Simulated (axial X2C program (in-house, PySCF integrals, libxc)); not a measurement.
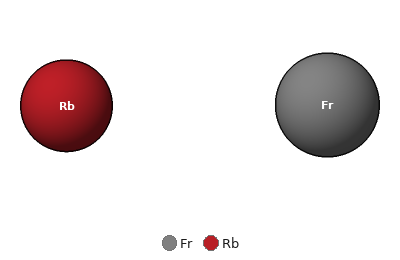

Fig. 1: The molecule at the reference distance of 4.463 Å.

**Run report: FrRb, relativistic diatomic calculation**

- system: FrRb, single determinant with Ω = 0.
- method: PBE, two-component X2C with atomic mean-field Coulomb and Gaunt terms, Fr dyall-v2z, Rb dyall-v2z (cores contracted) (axial X2C program (in-house, PySCF integrals, libxc))

## The program's output
```
two-component X2C + atomic mean field  PBE
basis functions 216  fitting functions 1212  grid points 5811
iter        total energy     max residual
   1     -27260.608195216     2.88e-01
   2     -27260.613247404     5.52e-03
   3     -27260.613191763     4.80e-03
   4     -27260.613374201     6.48e-04
   5     -27260.613366326     5.49e-04
   6     -27260.613378712     1.86e-04
   7     -27260.613385917     2.46e-05
   8     -27260.613386027     5.73e-06
   9     -27260.613386033     1.42e-06
  10     -27260.613386033     1.00e-07
converged
one-electron -37936.75867029  Coulomb 10861.14418234  exact exchange 0.00000000  xc functional -540.49143290  nuclear repulsion 381.67632578  atomic mean-field constant -26.18379096
```

## The points of the curve

```
R (Å)    E (hartree)  dipole (D; origin at the first atom, positive when the second is positive)  highest filled (eV)  lowest empty (eV)
3.883  −27260.609736                                                                       −0.02                −2.52              −1.51
4.061  −27260.611820                                                                       −0.03                −2.50              −1.53
4.195  −27260.612765                                                                       −0.05                −2.48              −1.55
4.329  −27260.613257                                                                       −0.06                −2.46              −1.57
4.463  −27260.613386                                                                       −0.08                −2.44              −1.59
4.619  −27260.613160                                                                       −0.11                −2.42              −1.62
4.775  −27260.612605                                                                       −0.14                −2.41              −1.65
4.976  −27260.611553                                                                       −0.17                −2.39              −1.68
5.222  −27260.609893                                                                       −0.22                −2.37              −1.73
5.579  −27260.607100                                                                       −0.28                −2.34              −1.80
```

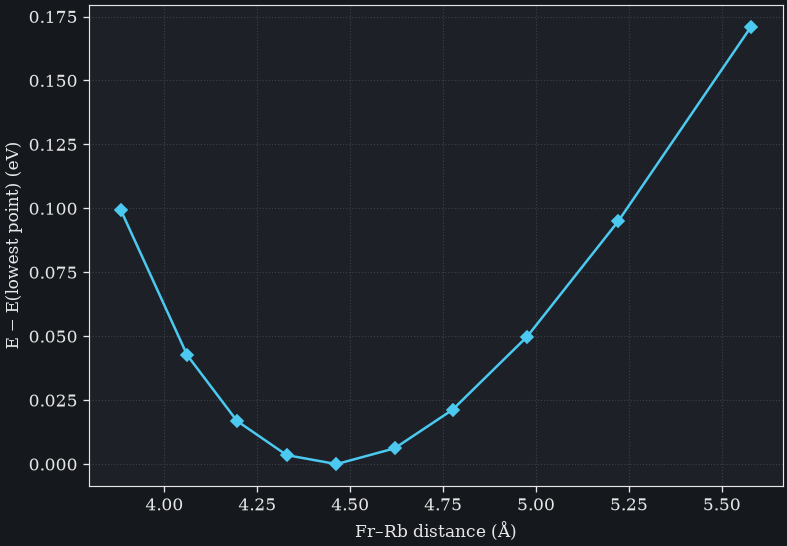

Fig. 2: Energy at 10 bond lengths, for one set of occupations held fixed; the line joins the points. A polynomial of degree 6 through 9 points gives rₑ = 4.448 Å, ωₑ = 45.52 cm⁻¹, ωₑxₑ = 0.083 cm⁻¹ and Bₑ = 0.01386 cm⁻¹. The minimum lies 0.52 eV below Fr + Rb, each computed as one determinant at the same level.

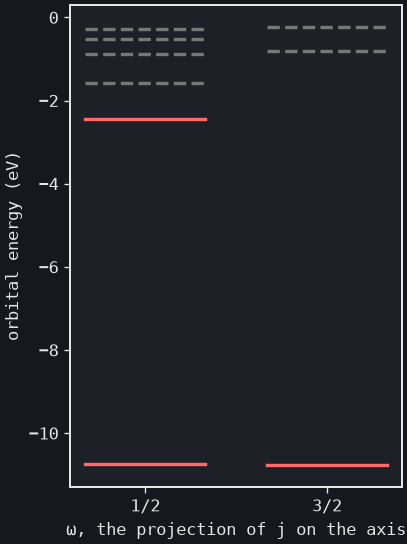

Fig. 3: Orbital energies near the frontier at 4.46 Å, filled (solid) and empty (dashed); the Kramers partners at −ω are degenerate and not drawn. The highest filled spinor (1/2; 47 % Rb s, 46 % Fr s) lies at −2.44 eV, the lowest empty one (1/2; 30 % Fr s, 29 % Rb s) at −1.59 eV.

## Input
```
{"zs": [87, 37], "q": 0, "bas": ["dyall-v2z", "dyall-v2z"], "levels": ["PBE0", "HF", "PW91", "PBE"], "cc": false, "r0": 4.33, "npts": 10, "nst": 2, "ntry": 6}
```

The line is the task of a batch: nuclear charges, charge, bases, the levels to run, a first guess of the distance and further settings. This report covers PBE with spin-orbit coupling. The log is that of the reference distance 4.463 Å.

Launched within a batch (the task file carries these settings):
```bash
python <driver script> task.json out
```

## Summary

```
                 quantity                                                                 value
                  outcome                                                             converged
           bond length rₑ                                                               4.448 Å
                       ωₑ                                                            45.52 cm⁻¹
    energy at the minimum                                                  −27260.61339 hartree
depth below the fragments                                                               0.52 eV
                 hardware  1 thread of Arm Neoverse N1, 54 GiB of memory available, shared host
                wall time                                                                 4.9 s
              peak memory                                                              0.55 GiB
```
